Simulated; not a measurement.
# AlBClH4S (charge +1): molecular dynamics, part 2 of 2

The plan is to follow the molecule's vibrations and see whether its bonds hold. The start is relaxed first. Runs: 120 steps of 4 fs under a Langevin thermostat at 50 K; 150 steps of 0.5 fs at constant energy, with velocities drawn for 300 K. SMILES of the start: [BH2][Al]([SH2+])[Cl].

RKS PBE/6-31G*. The steps go on from the part before.

## 6. Run 2

150 steps of 0.5 fs at constant energy, with velocities drawn for 300 K, from the relaxed start. H is given a mass of 2.014 u.

The input, input.yaml:

```yaml
crystal:
  periodic: [false, false, false]
  atoms:
    - { symbol: B, position_ang: [-0.919257, 1.912667, -0.20452] }
    - { symbol: Al, position_ang: [-0.232876, -0.098276, -0.575639] }
    - { symbol: S, position_ang: [1.116677, -1.155023, 1.273868] }
    - { symbol: Cl, position_ang: [-0.322562, -1.55256, -2.059964] }
    - { symbol: H, position_ang: [-1.592466, 2.424375, -1.054011] }
    - { symbol: H, position_ang: [-0.623488, 2.468636, 0.815022] }
    - { symbol: H, position_ang: [2.118486, -1.65255, 0.493489] }
    - { symbol: H, position_ang: [0.455486, -2.347279, 1.311764] }
total_charge: 1
basis:
  gaussian: { orbitals: "6-31G*" }
hamiltonian:
  xc: pbe
md:
  timestep: 0.5
  n_steps: 150
  ensemble: nve
  temperature: 300.0
  initial_velocities: maxwell_boltzmann
  seed: 694537
  masses: [{ species: H, mass: 2.014 }]
scf:
  lower_state_search: "off"
```

Run with:

```bash
$ dft run input.yaml --threads 1 --pin off --max-ram 2048MiB --backend cpu --events-out ev --progress --plain --runs-dir out
```

What it wrote (excerpt; [...] marks lines left out):

```text
Warning: RAYON_NUM_THREADS=1 ignored (pool sized by the plan → 1); use --threads N
[...]
Functional definition: PBE
[...]
966 factors; their error is unknown
[...]
mean field -30673.62778518 eV, -1127.2350297736 hartree, gradient 1.1e-6 eV, S^2 0.000000; 0 other end points of the search recorded, 0 dependent functions left out
[...]
reference -30673.62782425 eV, -1127.2350312094 hartree; 27, 27 occupied and 53, 53 virtual orbitals, 966 factors
md step     0: t =     0.00 fs  T =   300.0 K  F+E_penalty+E_count = -30673.62778518 eV  E_kin = 0.232668 eV  conserved = -30673.39511718 eV  (17 SCF iters)
[...]
md step    18: t =     9.00 fs  T =   201.3 K  F+E_penalty+E_count = -30673.55080938 eV  E_kin = 0.156126 eV  conserved = -30673.39468376 eV  (19 SCF iters)
[...]
md step    36: t =    18.00 fs  T =   217.3 K  F+E_penalty+E_count = -30673.56345993 eV  E_kin = 0.168498 eV  conserved = -30673.39496239 eV  (20 SCF iters)
[...]
md step    54: t =    27.00 fs  T =   172.8 K  F+E_penalty+E_count = -30673.52843285 eV  E_kin = 0.134031 eV  conserved = -30673.39440144 eV  (20 SCF iters)
[...]
md step    72: t =    36.00 fs  T =   170.8 K  F+E_penalty+E_count = -30673.52702890 eV  E_kin = 0.132455 eV  conserved = -30673.39457368 eV  (20 SCF iters)
md step    73: t =    36.50 fs  T =   153.8 K  F+E_penalty+E_count = -30673.51367466 eV  E_kin = 0.119265 eV  conserved = -30673.39441006 eV  (20 SCF iters)
md step    74: t =    37.00 fs  T =   139.4 K  F+E_penalty+E_count = -30673.50236980 eV  E_kin = 0.108111 eV  conserved = -30673.39425887 eV  (20 SCF iters)
```

## 7. More of the same log: dynamics from the start

The log, continued (excerpt; [...] marks lines left out):

```text
md step    75: t =    37.50 fs  T =   130.7 K  F+E_penalty+E_count = -30673.49552100 eV  E_kin = 0.101358 eV  conserved = -30673.39416293 eV  (20 SCF iters)
[...]
md step    94: t =    47.00 fs  T =   173.1 K  F+E_penalty+E_count = -30673.52869662 eV  E_kin = 0.134218 eV  conserved = -30673.39447823 eV  (20 SCF iters)
[...]
md step   113: t =    56.50 fs  T =   227.6 K  F+E_penalty+E_count = -30673.57125529 eV  E_kin = 0.176490 eV  conserved = -30673.39476574 eV  (20 SCF iters)
[...]
md step   132: t =    66.00 fs  T =   169.7 K  F+E_penalty+E_count = -30673.52604615 eV  E_kin = 0.131582 eV  conserved = -30673.39446446 eV  (20 SCF iters)
[...]
md step   149: t =    74.50 fs  T =   254.1 K  F+E_penalty+E_count = -30673.59198865 eV  E_kin = 0.197083 eV  conserved = -30673.39490516 eV  (19 SCF iters)
[...]
Total energy: -30673.57703396 eV, -1127.2331647008 hartree
Atom 0 at    -0.868655     1.973941    -0.245356 Å, force     1.008788    -0.813901     0.900132 eV/Å
Atom 1 at    -0.245598    -0.066946    -0.571688 Å, force     0.145096    -0.488254    -0.236024 eV/Å
Atom 2 at     1.060092    -1.220350     1.277236 Å, force     0.222720    -0.446492    -0.305217 eV/Å
Atom 3 at    -0.338613    -1.576159    -2.038651 Å, force    -0.032061     0.327396     0.250339 eV/Å
Atom 4 at    -1.658996     2.366115    -0.965057 Å, force    -1.150398     0.642342    -1.049288 eV/Å
Atom 5 at    -0.410427     2.597057     0.655095 Å, force     0.120313     0.175965     0.169139 eV/Å
Atom 6 at     2.323594    -0.872570     0.880376 Å, force    -0.136965     0.081273     0.085493 eV/Å
Atom 7 at     1.185967    -2.490738     0.733327 Å, force    -0.177492     0.521671     0.185426 eV/Å
Dipole moment:     0.374510     0.398466     0.609711 e Å
Checks for a lower state left out: stability, starts, cluster_reference, orbital_swaps, neighbouring_geometries, increment
```

Run time: 3.8 min. Hardware: 1 thread of an Arm CPU, shared host; peak memory 0.26 GiB.

## 8. What the atoms did

The trajectory, every 8 steps (energies from step 0):

```tsv
time (fs)	T (K)	potential energy change (meV/atom)	total energy change (meV/atom)
0.0	300	0.0	0.00
4.0	116	18.0	0.16
8.0	241	5.8	0.02
12.0	69	22.5	0.13
16.0	208	9.0	0.04
20.0	121	17.4	0.13
24.0	236	6.2	0.01
28.0	139	15.7	0.10
32.0	165	13.2	0.08
36.0	171	12.6	0.07
40.0	181	11.6	0.05
44.0	168	12.9	0.09
48.0	179	11.8	0.08
52.0	201	9.6	0.07
56.0	221	7.7	0.06
60.0	163	13.4	0.11
64.0	204	9.3	0.05
68.0	135	16.1	0.10
72.0	230	6.8	0.06
75.0	235	6.3	0.05
```

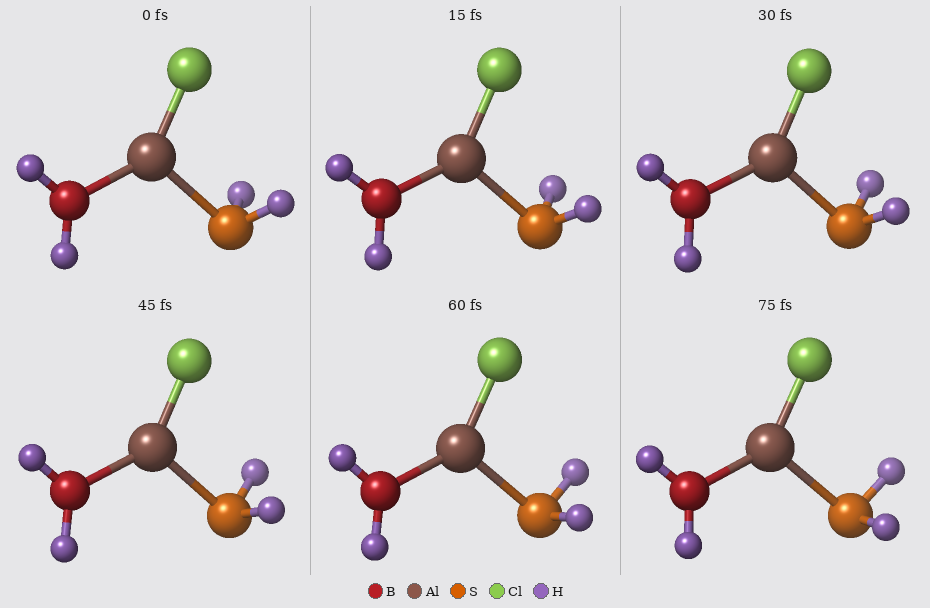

The system at six times, viewed from a chosen angle. Sticks join atoms within a bonding distance in each frame.

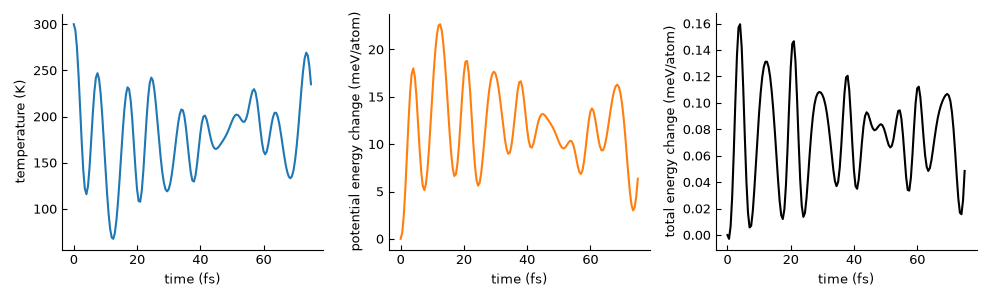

Time series of the run, each on its own scale.

## 9. Frames from the trajectory

Extended XYZ, with forces in eV/Å:

```xyz
8
time_fs=9.5 T=174 dE=0.0985
B    -0.896    1.886   -0.247    0.271    0.621    1.762
Al   -0.231   -0.086   -0.549    0.161   -0.705   -0.605
S     1.104   -1.157    1.264   -0.027    0.331    0.170
Cl   -0.324   -1.555   -2.058    0.014    0.270    0.318
H    -1.617    2.402   -1.025   -0.183    0.245   -0.351
H    -0.590    2.416    0.858   -0.274   -0.392   -1.193
H     2.181   -1.512    0.500   -0.175   -0.219    0.019
H     0.450   -2.351    1.221    0.212   -0.153   -0.120
8
time_fs=19.0 T=170 dE=0.1011
B    -0.883    1.886   -0.235   -1.082   -0.267   -1.615
Al   -0.224   -0.093   -0.540    0.039   -0.499   -0.636
S     1.091   -1.153    1.259   -0.118   -0.343    0.130
Cl   -0.325   -1.552   -2.048    0.012    0.176    0.229
H    -1.634    2.415   -1.045    0.447   -0.253    0.349
H    -0.579    2.370    0.745    0.491    0.974    1.500
H     2.188   -1.451    0.508    0.024   -0.027   -0.029
H     0.531   -2.400    1.085    0.186    0.238    0.072
8
time_fs=28.0 T=139 dE=0.1254
B    -0.906    1.889   -0.245    1.069    0.599    1.941
Al   -0.217   -0.115   -0.549   -0.183    0.275   -0.092
S     1.077   -1.154    1.256    0.323   -0.270   -0.020
Cl   -0.326   -1.545   -2.035    0.002   -0.241   -0.213
H    -1.586    2.409   -1.044   -0.442    0.286   -0.454
H    -0.498    2.499    0.816   -0.599   -0.760   -1.405
H     2.197   -1.403    0.511    0.061    0.252    0.086
H     0.648   -2.413    0.980   -0.230   -0.141    0.157
8
time_fs=37.5 T=131 dE=0.1323
B    -0.897    1.920   -0.201   -0.755   -1.041   -2.438
Al   -0.215   -0.128   -0.561   -0.305    0.998    0.467
S     1.069   -1.163    1.254    0.126   -0.549   -0.038
Cl   -0.326   -1.544   -2.026   -0.041   -0.542   -0.573
H    -1.591    2.420   -1.080    0.227   -0.320    0.467
H    -0.527    2.521    0.671    0.675    1.109    1.852
H     2.233   -1.264    0.543    0.000    0.062    0.092
H     0.709   -2.454    0.930    0.074    0.283    0.172
8
time_fs=47.0 T=173 dE=0.0991
B    -0.886    1.925   -0.219    0.491    0.946    0.908
Al   -0.222   -0.113   -0.561   -0.147    0.498    0.262
S     1.066   -1.181    1.253    0.025    0.552    0.342
Cl   -0.328   -1.555   -2.030   -0.042   -0.239   -0.287
H    -1.614    2.380   -1.066    0.029   -0.068    0.147
H    -0.493    2.650    0.763   -0.474   -1.036   -1.186
H     2.269   -1.104    0.612   -0.042   -0.247    0.015
H     0.776   -2.457    0.931    0.160   -0.405   -0.201
8
time_fs=56.0 T=221 dE=0.0617
B    -0.857    1.953   -0.216   -0.686   -1.020   -1.336
Al   -0.233   -0.084   -0.553    0.061   -0.278   -0.284
S     1.063   -1.191    1.258   -0.086   -0.396    0.086
Cl   -0.331   -1.570   -2.039   -0.041    0.296    0.226
H    -1.645    2.337   -1.032    0.011    0.095   -0.028
H    -0.532    2.580    0.676    0.590    0.901    1.302
H     2.290   -1.032    0.686    0.009   -0.107   -0.004
H     0.915   -2.517    0.885    0.141    0.508    0.037
8
time_fs=65.5 T=181 dE=0.0927
B    -0.844    1.952   -0.239   -0.818    0.877    0.247
Al   -0.243   -0.062   -0.553    0.246   -0.921   -0.611
S     1.059   -1.206    1.267    0.219    0.331    0.166
Cl   -0.334   -1.579   -2.044   -0.034    0.571    0.486
H    -1.720    2.346   -1.039    0.830   -0.199    0.661
H    -0.471    2.616    0.742   -0.189   -0.450   -0.849
H     2.310   -0.993    0.768   -0.001    0.231    0.074
H     1.094   -2.478    0.827   -0.251   -0.440   -0.174
8
time_fs=75.0 T=235 dE=0.0508
B    -0.869    1.974   -0.245    1.009   -0.814    0.900
Al   -0.246   -0.067   -0.572    0.145   -0.488   -0.236
S     1.060   -1.220    1.277    0.223   -0.447   -0.305
Cl   -0.339   -1.576   -2.039   -0.032    0.327    0.250
H    -1.659    2.366   -0.965   -1.150    0.642   -1.049
H    -0.410    2.597    0.655    0.120    0.176    0.169
H     2.324   -0.873    0.880   -0.137    0.081    0.086
H     1.186   -2.491    0.733   -0.177    0.522    0.185
```

Reading of run 2. The temperature starts at 300 K and averages 187 K in the second half, where it ranges from 130 to 269 K; a mean near half the start is what vibrations about a minimum give, since they share energy equally between motion and strain. The total energy strays from its start by at most 0.16 meV/atom, 0.9 % of the mean kinetic energy, so a step of 0.5 fs is short enough over this time. No bond forms or breaks.

## 10. Summary of results

This closing draws on all 2 parts.

| quantity | value |
| --- | --- |
| relaxation of the start | 7 moves, 0.251 eV lower |
| run 1: length | 120 steps of 4 fs |
| run 1: temperature, first and last step | 44 and 577475 K |
| run 1: temperature, second half | mean 741756 K, from 577475 to 934032 K |
| run 1: potential energy, second half | +1929 meV/atom from this run's first step |
| run 1: bonds formed or broken | 4 |
| run 2: length | 150 steps of 0.5 fs |
| run 2: temperature, first and last step | 300 and 235 K |
| run 2: temperature, second half | mean 187 K, from 130 to 269 K |
| run 2: potential energy, second half | +11 meV/atom from this run's first step |
| run 2: largest change of the total energy | 0.16 meV/atom |
| run 2: bonds formed or broken | 0 |

**Reading.** Mean temperatures of the second halves: none that means anything (unstable run), 187 K. Bonds changed in run 1 (an artefact of the unstable or too long step). 75 fs on 8 atoms is far too short and small for converged averages. The nuclei move classically, without zero-point motion, which matters most for hydrogen.
